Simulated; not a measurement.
# Structural relaxation of rock-salt NbC, an end member of the NbC–TiC series (64 atoms)

How does rock-salt NbC, an end member of the NbC–TiC series (64 atoms) relax, and what do bonds, charges and levels look like afterwards?

Calculated with an electronic-structure code; Kohn-Sham DFT, PBE, PAW (set soft_2), plane waves.

## 1. The structure

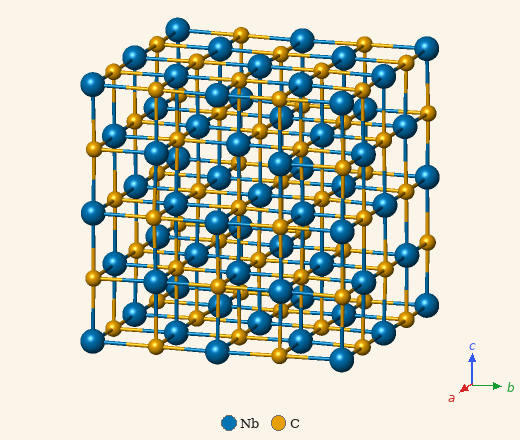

The cell as given, slightly off an axis (niobium blue, carbon orange). Some periodic images of atoms are drawn too.

The cell holds 64 atoms: 32 Nb and 32 C. Its edges and angles: a = 8.940 Å, b = 8.940 Å, c = 8.940 Å, α = 90.0°, β = 90.0°, γ = 90.0°. It derives from NbC (rock-salt), repeated 2×2×2. Rock-salt NbC, 2 x 2 x 2 conventional cells, 0 of 32 Nb sites given to Ti at random (x = 0.000), lattice by Vegard's rule (a = 4.47 Å); not relaxed, displaced by a Gaussian of 0.02 Å.

## 2. Single point at the start

A single point comes first, to see the forces before anything moves.

input.yaml

```yaml
crystal:
  lattice:
    - [8.94, 0.0, 0.0]
    - [0.0, 8.94, 0.0]
    - [0.0, 0.0, 8.94]
  atoms:
    - { symbol: Nb, position: [0.00197, 0.99925, 0.00133] }
    - { symbol: C, position: [0.25228, 0.0028, 0.99901] }
    - { symbol: Nb, position: [0.99948, 0.2515, 0.25089] }
    - { symbol: C, position: [0.25244, 0.25114, 0.25298] }
    - { symbol: Nb, position: [0.24846, 0.00356, 0.24898] }
    - { symbol: C, position: [0.00264, 0.00273, 0.2468] }
    - { symbol: Nb, position: [0.24734, 0.25405, 0.99806] }
    - { symbol: C, position: [0.00019, 0.25343, 0.99864] }
    - { symbol: Nb, position: [0.99907, 0.99993, 0.49986] }
    - { symbol: C, position: [0.2524, 0.00215, 0.49775] }
    - { symbol: Nb, position: [0.99944, 0.25376, 0.7514] }
    - { symbol: C, position: [0.25122, 0.25201, 0.75187] }
    - { symbol: Nb, position: [0.25187, 0.99712, 0.75044] }
    - { symbol: C, position: [0.99955, 0.00438, 0.74921] }
    - { symbol: Nb, position: [0.2513, 0.25076, 0.49711] }
    - { symbol: C, position: [0.99953, 0.2441, 0.49992] }
    - { symbol: Nb, position: [0.00305, 0.50025, 0.99638] }
    - { symbol: C, position: [0.25131, 0.49902, 0.9967] }
    - { symbol: Nb, position: [0.99529, 0.75287, 0.24905] }
    - { symbol: C, position: [0.24919, 0.74922, 0.25141] }
    - { symbol: Nb, position: [0.25226, 0.50179, 0.24901] }
    - { symbol: C, position: [0.00185, 0.50382, 0.25166] }
    - { symbol: Nb, position: [0.25087, 0.75169, 0.99922] }
    - { symbol: C, position: [0.00198, 0.74947, 0.99929] }
    - { symbol: Nb, position: [0.00411, 0.49872, 0.50005] }
    - { symbol: C, position: [0.24575, 0.4991, 0.499] }
    - { symbol: Nb, position: [0.00389, 0.75313, 0.74733] }
    - { symbol: C, position: [0.24864, 0.75022, 0.74832] }
    - { symbol: Nb, position: [0.24833, 0.50048, 0.74832] }
    - { symbol: C, position: [0.00457, 0.50142, 0.7445] }
    - { symbol: Nb, position: [0.25009, 0.75052, 0.50081] }
    - { symbol: C, position: [0.99638, 0.75154, 0.5004] }
    - { symbol: Nb, position: [0.50314, 0.99723, 0.99971] }
    - { symbol: C, position: [0.7508, 0.99708, 0.99746] }
    - { symbol: Nb, position: [0.50091, 0.24544, 0.2496] }
    - { symbol: C, position: [0.74714, 0.24815, 0.25008] }
    - { symbol: Nb, position: [0.74717, 0.00105, 0.24907] }
    - { symbol: C, position: [0.49755, 0.0029, 0.24784] }
    - { symbol: Nb, position: [0.75156, 0.24957, 0.9991] }
    - { symbol: C, position: [0.49924, 0.2452, 0.00158] }
    - { symbol: Nb, position: [0.4997, 0.00135, 0.49725] }
    - { symbol: C, position: [0.74893, 0.00267, 0.50029] }
    - { symbol: Nb, position: [0.49858, 0.25024, 0.74978] }
    - { symbol: C, position: [0.7446, 0.25144, 0.75066] }
    - { symbol: Nb, position: [0.75158, 0.00069, 0.74799] }
    - { symbol: C, position: [0.5009, 0.99733, 0.75152] }
    - { symbol: Nb, position: [0.74944, 0.24704, 0.50072] }
    - { symbol: C, position: [0.49981, 0.25282, 0.49834] }
    - { symbol: Nb, position: [0.50254, 0.50026, 0.00274] }
    - { symbol: C, position: [0.748, 0.50165, 0.00037] }
    - { symbol: Nb, position: [0.50014, 0.7481, 0.2502] }
    - { symbol: C, position: [0.75039, 0.75162, 0.25292] }
    - { symbol: Nb, position: [0.75192, 0.4992, 0.25095] }
    - { symbol: C, position: [0.50388, 0.49552, 0.24804] }
    - { symbol: Nb, position: [0.75153, 0.74902, 0.00248] }
    - { symbol: C, position: [0.49749, 0.74644, 0.00218] }
    - { symbol: Nb, position: [0.49884, 0.50006, 0.49944] }
    - { symbol: C, position: [0.74935, 0.50038, 0.50415] }
    - { symbol: Nb, position: [0.49674, 0.74878, 0.75086] }
    - { symbol: C, position: [0.75341, 0.74983, 0.75154] }
    - { symbol: Nb, position: [0.75097, 0.49885, 0.75092] }
    - { symbol: C, position: [0.50067, 0.50037, 0.74901] }
    - { symbol: Nb, position: [0.74997, 0.75785, 0.49975] }
    - { symbol: C, position: [0.50022, 0.74925, 0.50375] }
kpoints:
  mp_grid: { grid: [2, 2, 2] }
hamiltonian:
  xc: pbe
scf:
  occupations: { method: gaussian, width: 0.025 }
output:
  forces: true
  stress: true
  populations: true
  dos:
    method: { smearing: { sigma: 0.15 } }
    de: 0.1
    projected: { site_lists: { C: [C], Nb: [Nb] } }
  eigenvalues: true
```

Started as:

```
dft run input.yaml --threads 8 --pin off --max-ram 15872MiB --backend cpu --events-out ev --progress --plain --runs-dir out
```

Numbers of over 12 decimals in the logs are rounded to 6 here.

The program printed:

```text
Engine: dft, x86_64-unknown-linux-gnu
Pseudopotentials: kind: paw
Pseudopotential: Nb, paw, valence charge 13, recommended cutoff 420 eV (normal), Nb.paw
Pseudopotential: C, paw, valence charge 4, recommended cutoff 420 eV (normal), C.paw
[... 5 lines on functional and potentials left out ...]
Crystal: 64 atoms, lattice volume = 714.517 Å³
Basis set: ecut = 420 eV, 13949 PW (Γ), exchange–correlation on 120×120×120 points (8 copies of the dense FFT grid, shifted against one another)
Bands: 336, of which v1, the nominal top of the filled ones, is band 272 counted from 1 (271 counted from 0)
Symmetry: 1 space group operations
Space group: P1 (ITA 1), of the structure as read, at distance tolerance 8.9e-5 Å
k-points: 8
[... 5 lines on functional and potentials left out ...]
Initial density: superposition of atomic densities (neutral atoms: chi_scale 0, normalization atom), corrected by the library's trained network
Initial wavefunctions: pseudopotential atomic-orbital guess
Functional: x = pbe(κ = 0.804, μ = 0.219515), c = pbe(β = 0.066725)
SCF iter   1: F=—  HF=-153736.449970 eV  |F-HF|=—  |Δ(HF+E_count)|=         —  Δρ=8.43e-3  dr2=7.02e-1  ethr=1.77e-3  ⟨swp⟩=5.4  Hψ=9771  notcnv=0  defer=159
preconditioner: auto → Kerker (q_TF=auto, 2.607 Å⁻¹)  [metal: Δε(μ)=0.023 eV  Ē_g=7.394 eV  σ=0.025 eV  W_gap=0.48  n_scr=202 (ndim 8)  ℏωp=23.6 eV  f_vac=0.000  D(μ)=22.29/eV (n_scr^D=170)]
SCF iter   2: F=—  HF=-153736.310001 eV  |F-HF|=—  |Δ(HF+E_count)|=   1.40e-1  Δρ=3.29e-3  dr2=1.07e-1  ethr=1.29e-4  ⟨swp⟩=2.1  Hψ=3881  notcnv=0  defer=419
SCF iter   3: F=—  HF=-153736.291606 eV  |F-HF|=—  |Δ(HF+E_count)|=   1.84e-2  Δρ=8.67e-4  dr2=6.00e-3  ethr=1.97e-5  ⟨swp⟩=2.0  Hψ=3380  notcnv=0  defer=433
SCF iter   4: F=—  HF=-153736.291576 eV  |F-HF|=—  |Δ(HF+E_count)|=   2.99e-5  Δρ=5.12e-4  dr2=2.81e-3  ethr=1.10e-6  ⟨swp⟩=2.0  Hψ=3411  notcnv=0  defer=433
SCF iter   5: F=—  HF=-153736.291136 eV  |F-HF|=—  |Δ(HF+E_count)|=   4.40e-4  Δρ=1.43e-4  dr2=2.43e-4  ethr=5.17e-7  ⟨swp⟩=2.0  Hψ=2943  notcnv=0  defer=433
SCF iter   6: F=—  HF=-153736.291102 eV  |F-HF|=—  |Δ(HF+E_count)|=   3.41e-5  Δρ=1.33e-5  dr2=3.32e-6  ethr=4.47e-8  ⟨swp⟩=2.0  Hψ=3155  notcnv=0  defer=433
SCF iter   7: F=—  HF=-153736.293619 eV  |F-HF|=—  |Δ(HF+E_count)|=   2.52e-3  Δρ=7.52e-6  dr2=1.81e-7  ethr=6.11e-10  ⟨swp⟩=2.1  Hψ=4682  notcnv=0  defer=433
SCF iter   8: F=-153736.293619 eV  HF=-153736.293619 eV  |F-HF|=5.41e-8  |Δ(HF+E_count)|=   1.20e-7  Δρ=2.69e-6  dr2=6.78e-8  ethr=1.84e-11  ⟨swp⟩=9.1  Hψ=10598  notcnv=0
SCF 1 converged in 8 iterations: F = -153736.293619 eV  dr2 = 6.78e-8
  greatest PAW one-centre occupation: 0.998 electrons in one spin orbital (limit 2), on the Nb atom at site 34 (counted from 0), in its partial waves of l = 0
SCF converged after 8 iterations
Free energy (F): -153736.293619 eV
Harris-Foulkes:  -153736.293619 eV  (|F-HF|=5.41e-8)
Internal energy: -153736.277768 eV  (E = F + TS)
E sigma→0 (E₀):  -153736.285693 eV
Entropy (-TS):   -0.015851 eV (-0.248 meV/atom)
Fermi energy:    18.576855 eV
--- Per-component energies (eV) ---
  E_band       = -1063.894119
  E_kinetic    = 15514.547845
  E_local      = -22437.225381  (includes V_loc(G=0)·N_el)
  E_nonlocal   = 4597.350116
  E_hartree    = 6826.859926
  E_xc         = -7209.039566
  E_vxc        = -8793.705581  (∫ρ·V_xc dr)
  E_paw        = -101481.918913  (= ΣΔE_a)
  E_vpaw       = -3598.566772  (= ΣTr[D̂ρ^β])
  E_aug_tail   = 0.000421  (compensation charges beyond the density's cutoff)
  E_ewald      = -49546.852216
  E_smearing   = -0.015851  (= −TS)
  E_closure    = -0.000000  (closes the sum)
  Σ components = -153736.293619   (vs F -153736.293619, Δ=0.00e0)
--- Forces (eV/Å), atoms counted from 1 ---
  atom   1  Nb    -0.21053613     0.39208192    -0.23858124
  atom   2  C     -0.09752517    -0.16042334     0.01534450
  atom   3  Nb     0.18037638    -0.05739915    -0.31790332
  atom   4  C     -0.32114677     0.05831851    -0.52355624
  atom   5  Nb     0.27009608    -0.29988473    -0.09451673
  atom   6  C     -0.44538801    -0.18401524     0.35562938
  atom   7  Nb    -0.11804842    -0.41503382     0.51986420
  atom   8  C     -0.02553684    -0.35894014     0.22985356
  atom   9  Nb    -0.02897879     0.19556357    -0.26831009
  atom  10  C     -0.38493987    -0.24631039     0.22448585
  atom  11  Nb    -0.21959401    -0.31392986    -0.14503725
  atom  12  C     -0.12020575    -0.25115786    -0.31928604
  atom  13  Nb    -0.13311324     0.09265769    -0.04399878
  atom  14  C      0.17843431    -0.35931077     0.06649921
[...]
atom  63  Nb    -0.18709809    -0.20548569    -0.12050021
  atom  64  C      0.01166350     0.13153587    -0.30098204
  max |Σ_I F_I| component: 8.64e-6 eV/Å
--- Stress (GPa, compression-positive) ---
        3.762213      -0.040446       0.004519
       -0.040446       3.679991       0.065181
        0.004519       0.065181       3.646995
  P = ⅓ Tr σ = 3.6964 GPa (36.964 kbar)
--- Band table (eV; the first three rows and the last of 8) ---
  k-point 0: bands = ["-36.9897", "-36.9323", "-36.9263", "-36.9236", [... 320 levels ...], "21.4762", "21.4822", "21.5083", "21.5230", "21.5363", "21.5523", "21.5612", "21.5751", "21.5821", "21.5954", "21.6048", "21.6111"]
[...]
--- Löwdin populations: 64 sites ---
  site symbol       q [e]
     0     Nb     12.2948
     1      C      4.6629
     2     Nb     12.3000
[...]
63      C      4.6628
  spilling = 0.002827 (of n_electrons = 544.000000)
```

The job ended after 40 s (8 threads of Intel Xeon Platinum 8259CL at 2.50GHz (Skylake/Cascade Lake), shared host; peak memory 7.8 GiB).

Reading the cycles: dr2 is the Hartree energy of the density residual (eV), the measure of convergence; HF is the Harris–Foulkes estimate of the energy, which meets the free energy F at convergence.

Numbers from this run:

```yaml
free_energy: -153736.2936 eV
free_energy_per_atom: -2402.1296 eV/atom
scf_cycles: 8
pressure: 3.696 GPa
r_m_s_force_component: 0.2568 eV/Å
longest_force: 0.8621 eV/Å
fermi_energy: 18.58 eV
levels_partly_filled_by_over_2_per_cent: 13
spilling_of_the_projection: 0.002827
```

The r.m.s. force component of 0.26 eV/Å and the pressure of 3.7 GPa set the starting point.

Length of the force by element:

```
element  coordination  atoms  mean length of the force (eV/Å)  spread  least   most
      C           all     32                            0.461   0.163  0.168  0.862
     Nb           all     32                            0.379   0.115  0.168  0.676
```

## 3. Relaxation

With the cell held, the atoms are moved downhill towards a nearby minimum.

input.yaml, the sections that differ from step 2:

```yaml
output:
  forces: true
relax:
  f_tol: 0.03
  max_steps: 109
# crystal, kpoints, hamiltonian, scf: as in step 2
```

The program printed:

```text
[...]
Crystal: 64 atoms, lattice volume = 714.517 Å³
Basis set: ecut = 420 eV, 13949 PW (Γ), exchange–correlation on 120×120×120 points (8 copies of the dense FFT grid, shifted against one another)
Bands: 336, of which v1, the nominal top of the filled ones, is band 272 counted from 1 (271 counted from 0)
Symmetry: 1 space group operations
[...]
k-points: 8
[...]
SCF iter   1: F=—  HF=-153736.449969 eV  |F-HF|=—  |Δ(HF+E_count)|=         —  Δρ=8.43e-3  dr2=7.02e-1  ethr=1.77e-3  ⟨swp⟩=5.4  Hψ=9771  notcnv=0  defer=159
[...]
SCF iter   6: F=-153736.293617 eV  HF=-153736.293620 eV  |F-HF|=2.41e-6  |Δ(HF+E_count)|=   3.90e-5  Δρ=1.28e-5  dr2=3.08e-6  ethr=4.14e-9  ⟨swp⟩=2.0  Hψ=8081  notcnv=0
SCF 1 converged in 6 iterations: F = -153736.293617 eV  dr2 = 3.08e-6
[...]
relax step   1: F+E_penalty+E_count = -153736.29361717 eV  Δ(F+E_penalty+E_count) = +0.000e0 eV  max|allowed force component| = 8.383e-1 eV/Å  Δτ_max = 0.0000 Å  (6 SCF iters, dr2 threshold 2.25e-5 eV, accepted)
[...]
relax step   2: F+E_penalty+E_count = -153736.60704577 eV  Δ(F+E_penalty+E_count) = -3.134e-1 eV  max|allowed force component| = 5.214e-1 eV/Å  Δτ_max = 0.0796 Å  (6 SCF iters, dr2 threshold 4.39e-5 eV, accepted)
[...]
relax step   3: F+E_penalty+E_count = -153736.55042255 eV  Δ(F+E_penalty+E_count) = +5.662e-2 eV  max|allowed force component| = 7.424e-1 eV/Å  Δτ_max = 0.0919 Å  (6 SCF iters, dr2 threshold 1.70e-5 eV, rejected (line search))
relax step   4: F+E_penalty+E_count = -153736.83715896 eV  Δ(F+E_penalty+E_count) = -2.301e-1 eV  max|allowed force component| = 1.737e-1 eV/Å  Δτ_max = 0.0460 Å  (7 SCF iters, accepted)
relax step   5: F+E_penalty+E_count = -153736.86187509 eV  Δ(F+E_penalty+E_count) = -2.472e-2 eV  max|allowed force component| = 1.601e-1 eV/Å  Δτ_max = 0.0264 Å  (6 SCF iters, dr2 threshold 3.35e-6 eV, accepted)
relax step   6: F+E_penalty+E_count = -153736.87088896 eV  Δ(F+E_penalty+E_count) = -9.014e-3 eV  max|allowed force component| = 9.161e-2 eV/Å  Δτ_max = 0.0131 Å  (6 SCF iters, dr2 threshold 2.85e-6 eV, accepted)
relax step   7: F+E_penalty+E_count = -153736.87611986 eV  Δ(F+E_penalty+E_count) = -5.231e-3 eV  max|allowed force component| = 4.642e-2 eV/Å  Δτ_max = 0.0074 Å  (6 SCF iters, dr2 threshold 2.75e-6 eV, accepted)
relax step   8: F+E_penalty+E_count = -153736.87836175 eV  Δ(F+E_penalty+E_count) = -2.242e-3 eV  max|allowed force component| = 6.259e-2 eV/Å  Δτ_max = 0.0047 Å  (6 SCF iters, accepted)
relax step   9: F+E_penalty+E_count = -153736.87812843 eV  Δ(F+E_penalty+E_count) = +2.333e-4 eV  max|allowed force component| = 8.535e-2 eV/Å  Δτ_max = 0.0177 Å  (6 SCF iters, dr2 threshold 1.01e-6 eV, rejected (line search))
relax step  10: F+E_penalty+E_count = -153736.88134045 eV  Δ(F+E_penalty+E_count) = -2.979e-3 eV  max|allowed force component| = 4.502e-2 eV/Å  Δτ_max = 0.0087 Å  (6 SCF iters, accepted)
relax step  11: F+E_penalty+E_count = -153736.88173234 eV  Δ(F+E_penalty+E_count) = -3.919e-4 eV  max|allowed force component| = 5.258e-2 eV/Å  Δτ_max = 0.0141 Å  (6 SCF iters, dr2 threshold 1.05e-6 eV, accepted)
relax step  12: F+E_penalty+E_count = -153736.88312927 eV  Δ(F+E_penalty+E_count) = -1.397e-3 eV  max|allowed force component| = 2.838e-2 eV/Å  Δτ_max = 0.0062 Å  (6 SCF iters, dr2 threshold 1.43e-6 eV, accepted)
relax step  13: F+E_penalty+E_count = -153736.88312927 eV  Δ(F+E_penalty+E_count) = -3.783e-10 eV  max|allowed force component| = 2.837e-2 eV/Å  Δτ_max = 0.0000 Å  (6 SCF iters, accepted)
relax step  14: F+E_penalty+E_count = -153736.88371506 eV  Δ(F+E_penalty+E_count) = -5.858e-4 eV  max|allowed force component| = 1.820e-2 eV/Å  Δτ_max = 0.0021 Å  (6 SCF iters, accepted)
relax step  15: F+E_penalty+E_count = -153736.88412670 eV  Δ(F+E_penalty+E_count) = -4.116e-4 eV  max|allowed force component| = 1.898e-2 eV/Å  Δτ_max = 0.0051 Å  (6 SCF iters, accepted)
relax step  16: F+E_penalty+E_count = -153736.88428869 eV  Δ(F+E_penalty+E_count) = -1.620e-4 eV  max|allowed force component| = 4.265e-3 eV/Å  Δτ_max = 0.0025 Å  (6 SCF iters, accepted)
relax step  17: F+E_penalty+E_count = -153736.88430985 eV  Δ(F+E_penalty+E_count) = -2.117e-5 eV  max|allowed force component| = 3.473e-3 eV/Å  Δτ_max = 0.0007 Å  (6 SCF iters, accepted)
[...]
relax step  18: F+E_penalty+E_count = -153736.88431739 eV  Δ(F+E_penalty+E_count) = -7.537e-6 eV  max|allowed force component| = 1.166e-3 eV/Å  Δτ_max = 0.0003 Å  (6 SCF iters, accepted)
SCF converged after 6 iterations
Free energy (F): -153736.884317 eV
[...]
Internal energy: -153736.879514 eV  (E = F + TS)
E sigma→0 (E₀):  -153736.881916 eV
Entropy (-TS):   -0.004803 eV (-0.075 meV/atom)
Fermi energy:    18.600022 eV
[...]
--- Forces (eV/Å), atoms counted from 1 ---
  atom   1  Nb     0.00013226     0.00095416    -0.00020986
  atom   2  C      0.00000780    -0.00035291     0.00041541
  atom   3  Nb    -0.00063040     0.00116614    -0.00059307
  atom   4  C     -0.00033251    -0.00013495    -0.00018421
  atom   5  Nb    -0.00031036     0.00001274     0.00071463
  atom   6  C      0.00042604    -0.00013536     0.00028040
  atom   7  Nb     0.00018012     0.00009132    -0.00019745
  atom   8  C     -0.00016306     0.00016984     0.00014306
  atom   9  Nb    -0.00044488     0.00033938    -0.00012849
  atom  10  C      0.00003777    -0.00041226    -0.00026909
  atom  11  Nb     0.00029993    -0.00055769     0.00110415
  atom  12  C     -0.00002600    -0.00001746    -0.00011262
  atom  13  Nb     0.00086811    -0.00064166    -0.00045950
  atom  14  C     -0.00008544    -0.00059123    -0.00042379
[...]
atom  63  Nb    -0.00004155     0.00085458    -0.00053042
  atom  64  C     -0.00013248     0.00018946    -0.00011445
  max |Σ_I F_I| component: 3.23e-6 eV/Å
--- Relaxed structure (18 steps of the walk, 16 accepted, 0 SCFs on fresh bases) ---
  F+E_penalty+E_count = -153736.88431739 eV   max|allowed force component| = 1.166e-3 eV/Å
  atoms:
    - { symbol: Nb, position: [0.00283404, 1.003359, 0.00239619] }
    - { symbol: C, position: [0.250592, -1.2272691444351608e-5, 1.000069] }
    - { symbol: Nb, position: [1.002857, 0.247714, 0.246782] }
    - { symbol: C, position: [0.250598, 0.250072, 0.250159] }
[...]
- { symbol: C, position: [0.500219, 0.750364, 0.499780] }
```

Run time: 5.6 min. Hardware: 8 threads; peak memory 8 GiB; 39 min of CPU time.

The steps of the relaxation:

```
step  energy less that of the first step (eV)  largest force component (eV/Å)
   1                                   0.0000                          0.8383
   2                                  -0.3134                          0.5214
   3                                  -0.2568                          0.7424
   4                                  -0.5435                          0.1737
   5                                  -0.5683                          0.1601
   6                                  -0.5773                          0.0916
   7                                  -0.5825                          0.0464
   8                                  -0.5847                          0.0626
   9                                  -0.5845                          0.0854
  10                                  -0.5877                          0.0450
  11                                  -0.5881                          0.0526
  12                                  -0.5895                          0.0284
  13                                  -0.5895                          0.0284
  14                                  -0.5901                          0.0182
  15                                  -0.5905                          0.0190
  16                                  -0.5907                          0.0043
  17                                  -0.5907                          0.0035
  18                                  -0.5907                          0.0012
```

Relaxation steps 3, 9 were tried and not accepted.

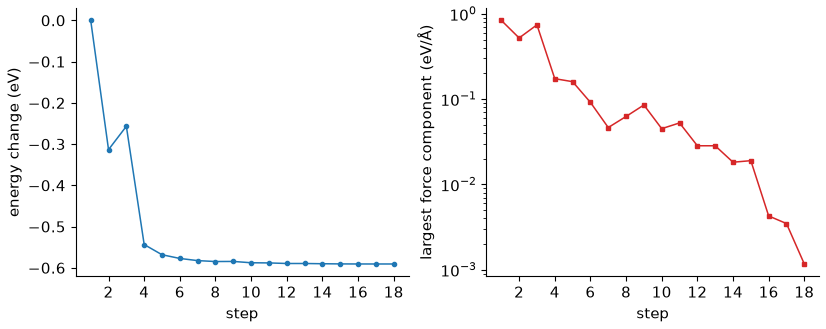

Energy and largest force along the relaxation.

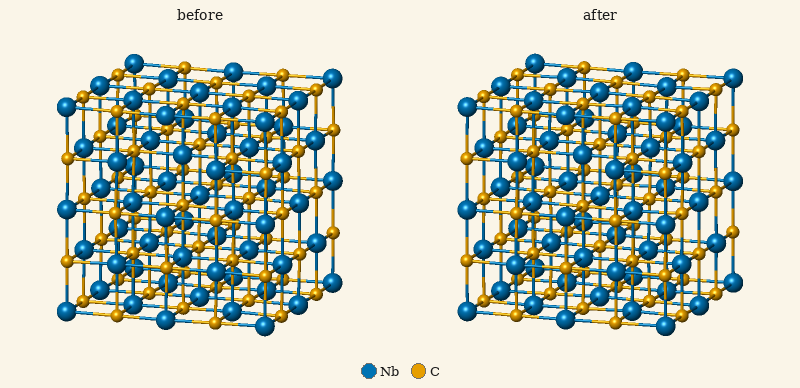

The structure before and after the relaxation, drawn at the same scale.

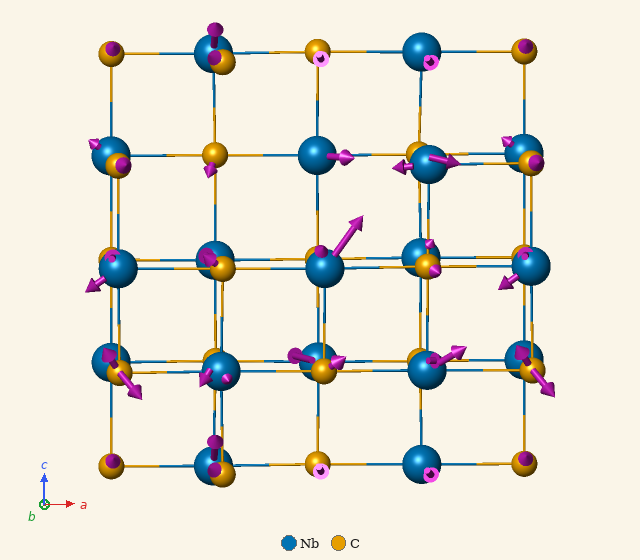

Displacements in the relaxation, exaggerated; the longest in the cell stands for 0.09 Å. Drawn is a slice 4 Å thick, seen along the normal of the ac plane.

The atoms that moved most (Å):

```csv
atom,dx,dy,dz,length
Nb35,-0.027,0.084,0.001,0.088
Nb41,0.042,-0.008,0.060,0.074
Nb7,-0.001,-0.056,0.039,0.068
Nb33,-0.047,0.028,-0.039,0.068
C30,-0.041,-0.006,0.044,0.061
C54,-0.033,0.046,0.018,0.059
Nb3,0.030,-0.034,-0.037,0.058
C16,0.006,0.056,-0.001,0.056
```

The relaxation changed the energy by -9.23 meV/atom, and atoms moved by 0.041 Å r.m.s., 0.088 Å at most.

[end of part 1 of 2]

[Logs are printed without paths, hosts, clocks, repeated set-up lines and the standing remarks that a program may print on its own settings, such as how far it seeks lower states.]

[Hosts, paths, dates, database ids (printed as entryN), source tags and the programs' standing remarks are cut or masked in the printed files.]
